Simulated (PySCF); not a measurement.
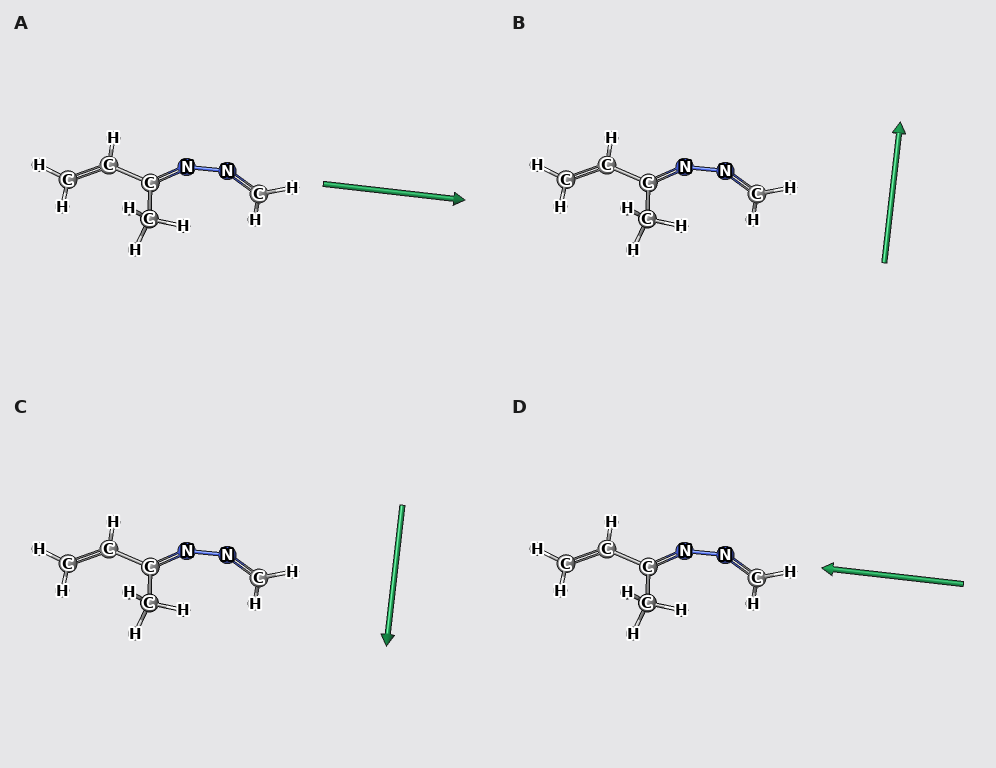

The same molecule four times, each with an arrow. The geometry was computed by an optimisation with GFN2-xTB. No frequency run is at hand to confirm it as a minimum. Method: PBE0/pcSseg-1, gas phase (PySCF 2.14.0).

**Which arrow points along the dipole moment, from the negative to the positive end?**

C. The dipole moment is 1.82 D.

Timing: the PBE0/pcSseg-1 NMR shielding run behind this (15 atoms in its input) needed 17 s of wall time on one thread (processor not recorded).
